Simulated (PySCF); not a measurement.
# C₄H₇O₃−: NMR shifts and electronic excitations in gas and solvents, part 2 of 2

PySCF 2.14.0. Atoms count from 0. Earlier steps stand in the parts before.

**5. TDDFT and polarisability: B3LYP/def2-SVPD**

The job: settings as JSON, then the geometry in Å.

```
{"job": {"kind": "uv", "xc": "B3LYP", "basis": "def2-SVPD", "dynamic": true, "nstates": 6, "ntriplets": 0}, "charge": -1, "multiplicity": 1}
C     -0.600519     1.571620     0.372851
C     -0.053343     0.263481    -0.178197
C     -1.067955    -0.871919    -0.087562
O      1.104293    -0.035091     0.539530
C      2.058010    -0.930729    -0.097924
O      1.733642    -1.319458    -1.229043
O      3.032675    -1.146070     0.613004
H     -1.511461     1.890626    -0.161662
H      0.158694     2.364022     0.284785
H     -0.844672     1.461644     1.442827
H      0.203306     0.384410    -1.247909
H     -1.317492    -1.075909     0.967751
H     -0.608369    -1.766865    -0.529889
H     -1.999480    -0.637658    -0.632272
```

Method: TDDFT B3LYP/def2-SVPD, vertical, gas phase, core orbitals frozen in the response.

Log:

```text
coarse grid: 11944 points
cycle   1  E = -381.7646774528  dE =  8.932e-01  |g| = 1.209e+00  |ddm| = 5.323e+00
cycle   2  E = -379.9580922099  dE =  1.807e+00  |g| = 2.660e+00  |ddm| = 1.081e+02
cycle   3  E = -381.9763936530  dE = -2.018e+00  |g| = 5.637e-01  |ddm| = 1.081e+02
cycle   4  E = -382.0511182192  dE = -7.472e-02  |g| = 1.617e-01  |ddm| = 6.627e-01
cycle   5  E = -382.0548857561  dE = -3.768e-03  |g| = 1.305e-01  |ddm| = 3.863e-01
cycle   6  E = -382.0582047071  dE = -3.319e-03  |g| = 2.004e-02  |ddm| = 1.535e-01
cycle   7  E = -382.0582697147  dE = -6.501e-05  |g| = 9.335e-03  |ddm| = 3.749e-02
cycle   8  E = -382.0582863998  dE = -1.669e-05  |g| = 3.504e-03  |ddm| = 1.236e-02
cycle   9  E = -382.0582884749  dE = -2.075e-06  |g| = 1.198e-03  |ddm| = 4.622e-03
final grid: 116064 points
cycle  10  E = -382.1431471229  dE = -4.755e-05  |g| = 5.097e-03  |ddm| = 1.229e-01
cycle  11  E = -382.1431402971  dE =  6.826e-06  |g| = 7.872e-03  |ddm| = 1.539e-02
cycle  12  E = -382.1431523855  dE = -1.209e-05  |g| = 1.024e-03  |ddm| = 7.823e-03
cycle  13  E = -382.1431525781  dE = -1.926e-07  |g| = 3.216e-04  |ddm| = 1.250e-03
cycle  14  E = -382.1431525952  dE = -1.709e-08  |g| = 1.457e-04  |ddm| = 4.610e-04
cycle  15  E = -382.1431525992  dE = -3.990e-09  |g| = 3.734e-05  |ddm| = 1.767e-04
cycle  16  E = -382.1431525994  dE = -2.445e-10  |g| = 1.622e-05  |ddm| = 5.325e-05
converged SCF energy = -382.1431525994

Static polarisability (au): isotropic 71.516, principal 60.415 69.960 84.172

Singlet excitations
state   eV       nm        f      main configurations
  1   4.6235    268.2   0.00067   H->L 0.98
  2   5.1666    240.0   0.00299   H-1->L 0.98
  3   5.4157    228.9   0.00382   H->L+1 0.96
  4   5.5096    225.0   0.02868   H-2->L 0.96
  5   5.6570    219.2   0.00676   H->L+2 0.87, H->L+3 0.09
  6   5.8068    213.5   0.00745   H-3->L 0.97
```

Wall time 73 s (1 thread, shared host).

The orbitals next to the gap, with their largest atomic shares:

```csv
orbital,eV,atoms
HOMO−3,-2.95,"O3 55 %, O5 15 %, C1 8 %"
HOMO−2,-2.52,"O5 33 %, O6 32 %, O3 20 %"
HOMO−1,-2.13,"O6 47 %, O5 37 %, C4 12 %"
HOMO,-1.60,"O6 46 %, O5 41 %, C4 5 %"
LUMO,3.62,"C0 27 %, H7 17 %, C2 12 %"
LUMO+1,4.44,"C2 22 %, H13 16 %, H11 11 %"
LUMO+2,4.87,"H10 17 %, O5 12 %, C4 12 %"
```

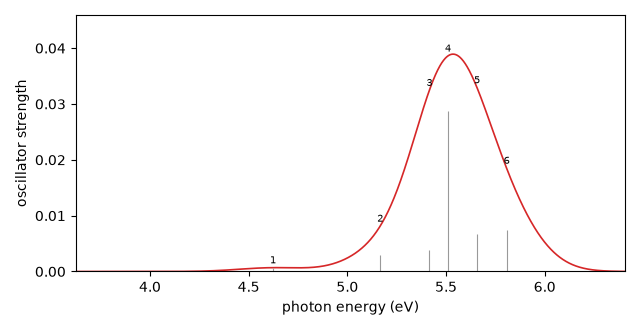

Absorption spectrum from the 6 singlet states computed; above the last one it falls off for lack of states. Lines are broadened to a width of 0.40 eV (Gaussian).

Ground-state properties from the same run:

```csv
property,computed
polarisability (Å³),10.60
HOMO–LUMO gap (eV),5.22
−ε(HOMO) (eV),1.60
C6 with itself (au),2135
```

**6. Excited states and response: B3LYP/def2-SVPD in acetonitrile**

The job, as its differences from that of step 5:

```diff
@@ -1,2 +1,2 @@
-{"job": {"kind": "uv", "xc": "B3LYP", "basis": "def2-SVPD", "dynamic": true, "nstates": 6, "ntriplets": 0}, "charge": -1, "multiplicity": 1}
+{"job": {"kind": "uv", "xc": "B3LYP", "basis": "def2-SVPD", "solvent": "acetonitrile", "nstates": 6, "ntriplets": 0}, "charge": -1, "multiplicity": 1}
 C     -0.600519     1.571620     0.372851
```

Method: TDDFT B3LYP/def2-SVPD, vertical, IEF-PCM acetonitrile (non-equilibrium linear response), core orbitals frozen in the response.

Log:

```text
coarse grid: 11944 points
cycle   1  E = -381.8809166219  dE =  7.774e-01  |g| = 1.194e+00  |ddm| = 5.325e+00
cycle   2  E = -381.4529525358  dE =  4.280e-01  |g| = 1.932e+00  |ddm| = 3.268e+00
cycle   3  E = -382.1533298189  dE = -7.004e-01  |g| = 1.310e-01  |ddm| = 2.131e+00
cycle   4  E = -382.1556706463  dE = -2.341e-03  |g| = 8.441e-02  |ddm| = 2.218e-01
cycle   5  E = -382.1569718212  dE = -1.301e-03  |g| = 2.253e-02  |ddm| = 8.477e-02
cycle   6  E = -382.1570732198  dE = -1.014e-04  |g| = 3.777e-03  |ddm| = 2.663e-02
cycle   7  E = -382.1570761070  dE = -2.887e-06  |g| = 8.198e-04  |ddm| = 6.013e-03
final grid: 116064 points
cycle   8  E = -382.2417845382  dE = -4.572e-05  |g| = 6.221e-03  |ddm| = 1.187e-01
cycle   9  E = -382.2417751693  dE =  9.369e-06  |g| = 9.339e-03  |ddm| = 1.813e-02
cycle  10  E = -382.2417924967  dE = -1.733e-05  |g| = 1.128e-03  |ddm| = 9.411e-03
cycle  11  E = -382.2417927449  dE = -2.482e-07  |g| = 2.641e-04  |ddm| = 1.290e-03
cycle  12  E = -382.2417927545  dE = -9.540e-09  |g| = 1.421e-04  |ddm| = 3.358e-04
cycle  13  E = -382.2417927584  dE = -3.912e-09  |g| = 2.583e-05  |ddm| = 1.704e-04
cycle  14  E = -382.2417927585  dE = -1.087e-10  |g| = 1.230e-05  |ddm| = 3.872e-05
converged SCF energy = -382.2417927585

Static polarisability (au): isotropic 90.711, principal 78.413 92.477 101.243

Singlet excitations
state   eV       nm        f      main configurations
  1   6.2322    198.9   0.00815   H->L 0.95
  2   6.7239    184.4   0.00252   H-1->L 0.94
  3   6.8698    180.5   0.00101   H->L+4 0.60, H->L+2 0.28
  4   6.8997    179.7   0.03002   H-2->L 0.92
  5   7.0758    175.2   0.08520   H-3->L 0.90
  6   7.1841    172.6   0.00513   H->L+1 0.85
```

It took 62 s on 1 thread, shared host.

Key values: HOMO -6.60 eV, LUMO 0.57 eV; lowest singlet 6.23 eV.

**7. TDDFT and polarisability: B3LYP/def2-SVPD in cyclohexane**

The job, as its differences from that of step 6:

```diff
@@ -1,2 +1,2 @@
-{"job": {"kind": "uv", "xc": "B3LYP", "basis": "def2-SVPD", "solvent": "acetonitrile", "nstates": 6, "ntriplets": 0}, "charge": -1, "multiplicity": 1}
+{"job": {"kind": "uv", "xc": "B3LYP", "basis": "def2-SVPD", "solvent": "cyclohexane", "nstates": 6, "ntriplets": 0}, "charge": -1, "multiplicity": 1}
 C     -0.600519     1.571620     0.372851
```

Level: TDDFT B3LYP/def2-SVPD, vertical, IEF-PCM cyclohexane (non-equilibrium linear response), core orbitals frozen in the response.

Log:

```text
coarse grid: 11944 points
cycle   1  E = -381.8227196951  dE =  8.354e-01  |g| = 1.201e+00  |ddm| = 5.323e+00
cycle   2  E = -381.3580085446  dE =  4.647e-01  |g| = 1.981e+00  |ddm| = 3.496e+00
cycle   3  E = -382.1021481282  dE = -7.441e-01  |g| = 1.470e-01  |ddm| = 2.559e+00
cycle   4  E = -382.1050589258  dE = -2.911e-03  |g| = 9.593e-02  |ddm| = 2.490e-01
cycle   5  E = -382.1067555367  dE = -1.697e-03  |g| = 2.488e-02  |ddm| = 9.690e-02
cycle   6  E = -382.1068804836  dE = -1.249e-04  |g| = 4.687e-03  |ddm| = 3.075e-02
cycle   7  E = -382.1068846143  dE = -4.131e-06  |g| = 1.679e-03  |ddm| = 7.409e-03
final grid: 116064 points
cycle   8  E = -382.1916785003  dE = -4.569e-05  |g| = 6.182e-03  |ddm| = 1.207e-01
cycle   9  E = -382.1916677148  dE =  1.079e-05  |g| = 9.659e-03  |ddm| = 1.776e-02
cycle  10  E = -382.1916862713  dE = -1.856e-05  |g| = 1.355e-03  |ddm| = 9.431e-03
cycle  11  E = -382.1916866253  dE = -3.540e-07  |g| = 2.874e-04  |ddm| = 1.446e-03
cycle  12  E = -382.1916866381  dE = -1.274e-08  |g| = 1.388e-04  |ddm| = 4.117e-04
cycle  13  E = -382.1916866419  dE = -3.831e-09  |g| = 2.630e-05  |ddm| = 1.728e-04
cycle  14  E = -382.1916866420  dE = -1.235e-10  |g| = 1.227e-05  |ddm| = 4.412e-05
converged SCF energy = -382.1916866420

Static polarisability (au): isotropic 77.745, principal 65.944 77.012 90.278

Singlet excitations
state   eV       nm        f      main configurations
  1   5.5188    224.7   0.00387   H->L 0.94
  2   6.0554    204.7   0.00468   H-1->L 0.93
  3   6.2466    198.5   0.00573   H->L+1 0.48, H->L+2 0.43
  4   6.3217    196.1   0.04920   H-2->L 0.87
  5   6.3881    194.1   0.00041   H->L+2 0.50, H->L+1 0.41
  6   6.4771    191.4   0.02658   H-3->L 0.89
```

It took 63 s on 1 thread, shared host.

In short: HOMO -4.10 eV, LUMO 2.11 eV; lowest singlet 5.52 eV.

**8. Run by run: NMR shifts**

Shifts (ppm), means over like atoms, with basis size and wall time:

```csv
run,C4,C1,C0,H10,H7,O5,O3,functions,time
PBE0/pcSseg-1 in acetonitrile,160.2,64.2,25.2,4.01,1.08,237.2,208.3,154,45 s
PBE0/pcSseg-1 in cyclohexane,157.8,62.4,25.3,4.09,0.94,236.5,200.9,154,39 s
```

The continuum's effect on the ground state:

```csv
solvent,ε,polarisation energy (Eh)
cyclohexane,2.02,-0.0506
acetonitrile,35.69,-0.1053
```

**9. Comparing the runs: electronic excitations**

Excitations and ground-state properties, with basis size and wall time:

```csv
run,lowest singlet (eV),brightest (eV),f,gap (eV),α (Å³),functions,time
B3LYP/def2-SVPD,4.62,5.51,0.029,5.22,10.60,205,73 s
B3LYP/def2-SVPD in acetonitrile,6.23,7.08,0.085,7.16,13.44,205,62 s
B3LYP/def2-SVPD in cyclohexane,5.52,6.32,0.049,6.21,11.52,205,63 s
```

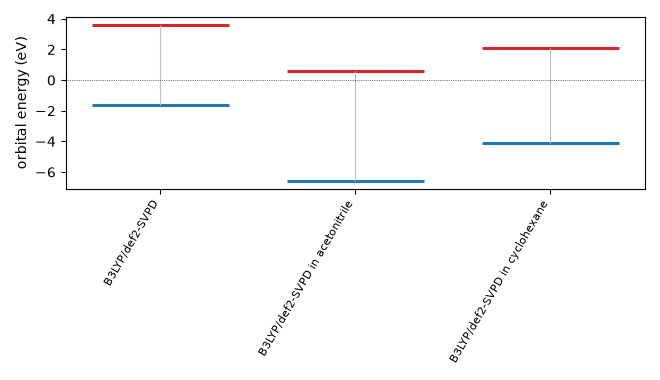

HOMO (blue) and LUMO (red) run by run.

The continuum's effect on the ground state:

```csv
solvent,ε,polarisation energy (Eh)
cyclohexane,2.02,-0.0496
acetonitrile,35.69,-0.1044
```

**10. What came out**

What follows sums up all 2 parts.

| quantity | value |
| --- | --- |
| point group | C1 |
| rotational constants (main isotopes) | 5.11, 1.79, 1.53 GHz |
| 13C shifts against TMS (PBE0/pcSseg-1, acetonitrile, means over atoms taken as alike) | 160.2, 64.2, 25.2 ppm |
| 1H shifts against TMS (PBE0/pcSseg-1, acetonitrile, means over atoms taken as alike) | 4.01, 1.08 ppm |
| 17O shifts against H2O (PBE0/pcSseg-1, acetonitrile, means over atoms taken as alike) | 237.2, 208.3 ppm |
| lowest singlet (B3LYP/def2-SVPD) | 4.62 eV (268 nm), f = 0.001 |
| brightest single state of those computed | state 4, 5.51 eV, f = 0.029 |
| range of the shift of O3 | 200.9 to 208.3 ppm |
| range of the lowest singlet | 4.62 to 6.23 eV |

What this shows: Over 22 steps the energy fell by 0.077 eV; of the close pairs, O3–C4 changed most, 1.479 to 1.455 Å. No frequency check was run at this level, so the end point may be a saddle. The most deshielded hydrogen is H10 (hydrogen on an sp3 CH bonded to O), at 4.01 ppm: its carbon carries O, which withdraws density. At PBE0/pcSseg-1: The widest tensor belongs to O5, O6: span 284 ppm, with a paramagnetic part of -299 ppm. The first singlet state (HOMO→LUMO 0.98) lies at 4.62 eV and is dark; of the 6 states computed, the strongest absorption comes from state 4 at 5.51 eV. The lowest singlet lies above −ε(HOMO); no detachment energy was computed, so the anion's states may not be bound. Across the 2 runs the shift of O3 moves most, between 200.9 (PBE0/pcSseg-1 in cyclohexane) and 208.3 ppm (PBE0/pcSseg-1 in acetonitrile). Part of that comes from the computed reference. The continuum holds electrostatics alone: no hydrogen bonds to the solvent, and the gas-phase geometry is kept. The lowest singlet runs from 4.62 eV (B3LYP/def2-SVPD) to 6.23 eV (B3LYP/def2-SVPD in acetonitrile), while the orbital gap spans 5.22 to 7.16 eV. The lowest state need not be the same one in every run. The runs solved for a few states only, so the brightest column depends on that window.
